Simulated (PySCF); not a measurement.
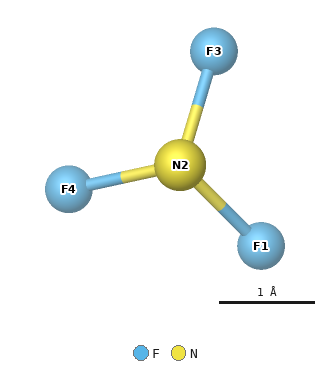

Fig. 1: The structure as given in the input (ball-and-stick view, seen on its broad side; atoms are numbered from 1 in the order of the input).

## NMR shielding calculation, with input and output: NF₃

System: NF₃ (nitrogen trifluoride), SMILES FN(F)F.
Method: GIAO PBE0/pcSseg-1 NMR shielding, non-relativistic, gas phase (PySCF 2.14.0).

The geometry comes from this level: PBE0-D3(BJ)/def2-SVP. Figures and captions count atoms from 1; the log counts them from 0 in places.

Input:
```
{"job": {"kind": "nmr", "xc": "PBE0", "basis": "pcSseg-1", "pop": false}, "charge": 0, "multiplicity": 1}
F      1.159526    -0.383270    -0.162642
N      0.006855     0.002861     0.429659
F     -0.238869     1.195075    -0.158987
F     -0.906976    -0.805256    -0.153856
```

The first line tells a small driver script what to run in PySCF; the rest is the geometry in Å.

Command:
```bash
OMP_NUM_THREADS=1 python <driver script> task.json out
```

Output:
```
coarse grid: 4320 points
cycle   1  E = -353.4777776404  dE =  6.849e-01  |g| = 1.072e+00  |ddm| = 1.838e+00
cycle   2  E = -352.9907226997  dE =  4.871e-01  |g| = 2.121e+00  |ddm| = 1.347e+00
cycle   3  E = -353.6788055399  dE = -6.881e-01  |g| = 5.744e-02  |ddm| = 8.662e-01
cycle   4  E = -353.6792619353  dE = -4.564e-04  |g| = 2.738e-02  |ddm| = 4.417e-02
cycle   5  E = -353.6793563837  dE = -9.445e-05  |g| = 3.887e-03  |ddm| = 1.221e-02
cycle   6  E = -353.6793593532  dE = -2.970e-06  |g| = 5.435e-04  |ddm| = 3.012e-03
final grid: 45808 points
cycle   7  E = -353.7171206708  dE = -1.179e-05  |g| = 2.986e-03  |ddm| = 7.322e-03
cycle   8  E = -353.7171181355  dE =  2.535e-06  |g| = 5.031e-03  |ddm| = 4.133e-03
cycle   9  E = -353.7171223601  dE = -4.225e-06  |g| = 4.009e-04  |ddm| = 2.325e-03
cycle  10  E = -353.7171223818  dE = -2.170e-08  |g| = 7.943e-05  |ddm| = 2.526e-04
cycle  11  E = -353.7171223828  dE = -9.928e-10  |g| = 1.821e-05  |ddm| = 6.123e-05
```

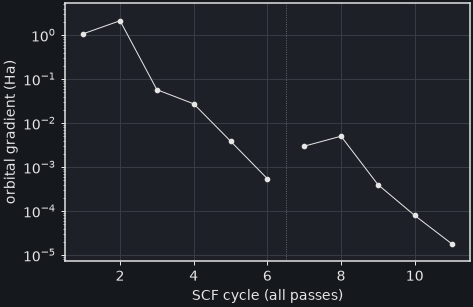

Fig. 2: Convergence of the self-consistent field: orbital gradient against the SCF cycle. The dotted line marks the change from a coarse to the final integration grid. The first 6 cycles use a coarse grid, the final grid takes over at cycle 7, and the field converges after 11 cycles in all.

```
converged SCF energy = -353.7171223828

GIAO shielding tensors (ppm)
atom      isotropic    diamagn.    paramagn.     s11        s22        s33       span
  0 F       81.819     470.725    -388.905   -134.217     74.118    305.558    439.775
  1 N     -134.790     287.414    -422.204   -168.663   -168.614    -67.094    101.568
  2 F       81.888     470.728    -388.840   -134.044     74.242    305.466    439.509
  3 F       81.811     470.733    -388.923   -134.247     74.112    305.567    439.813
```

Key numbers:

- outcome: converged
- total energy: −353.717122 hartree
- HOMO: −10.10 eV
- LUMO: 1.12 eV
- dipole moment: 0.13 D
- isotropic shielding, F: 81.8 to 81.9 ppm
- isotropic shielding, N: −134.8 ppm
- hardware: 1 CPU thread, shared host
- wall time: 1.5 s
- peak memory: 0.33 GiB

Hardware used: one thread of Arm Neoverse V1. The machine was shared with other jobs.
